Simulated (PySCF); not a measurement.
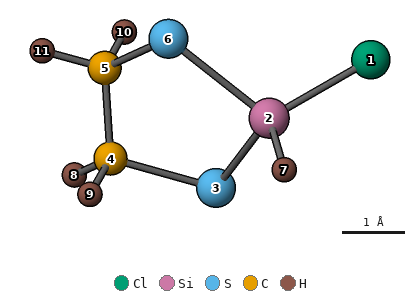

Figure 1. The input geometry (ball-and-stick view, seen at a tilt; atoms are numbered from 1 in the order of the input). Bond lengths as drawn: Cl–Si 2.00 Å, C–C 1.51 Å, C–H 1.09 Å, C–S 1.83 Å, H–Si 1.45 Å and S–Si 2.15 Å.

Run report: C₂H₅ClS₂Si, NMR shielding calculation

C₂H₅ClS₂Si, SMILES Cl[SiH]1SCCS1, computed with GIAO X3LYP/SBKJC-VDZ NMR shielding, non-relativistic, gas phase (PySCF 2.14.0).

The run did not end well. The geometry comes from this level: GFN2-xTB.

## The input
```
{"job": {"kind": "nmr", "xc": "X3LYP", "basis": "SBKJC-VDZ", "pop": false, "scf": {"max_cycle": 3}}, "charge": 0, "multiplicity": 1}
Cl     3.256600     0.083846    -1.035993
Si     1.672970    -0.624141    -0.033391
S      0.018561    -1.021424    -1.342713
C     -1.245231    -0.317996    -0.224526
C     -0.779598     0.997679     0.352384
S      0.767017     0.790555     1.308680
H      2.010642    -1.804881     0.737689
H     -2.142767    -0.180093    -0.826471
H     -1.445179    -1.046054     0.561162
H     -0.592748     1.729547    -0.433525
H     -1.514844     1.395634     1.050462
```

The first line tells a small driver script what to run in PySCF; the rest is the geometry in Å.

Hardware: 1 CPU thread, shared host.

Command:
```bash
OMP_NUM_THREADS=1 python <driver script> task.json out
```

## Output
```
final grid: 96440 points
cycle   1  E = -52.8584474067  dE = -2.093e+00  |g| = 1.023e+00  |ddm| = 5.478e+00
cycle   2  E = -52.9848062914  dE = -1.264e-01  |g| = 8.623e-01  |ddm| = 3.600e+00
cycle   3  E = -53.2282304474  dE = -2.434e-01  |g| = 1.855e-01  |ddm| = 1.851e+00
SCF not converged, last energy = -53.2282304474
```

## What the run reported

| quantity | value |
| --- | --- |
| outcome | not converged |
| total energy | −53.228230 hartree |
| HOMO | −7.63 eV |
| LUMO | −0.84 eV |
| dipole moment | 4.08 D |
| wall time | 1.1 s |
| peak memory | 0.43 GiB |

## What went wrong

Some settings of this run were drawn to be unusual or wrong. The run did not converge. At least one of its steps failed, so the values that rest on that step are not results.

Hardware: one thread of Arm Neoverse V2. The machine was shared with other jobs.
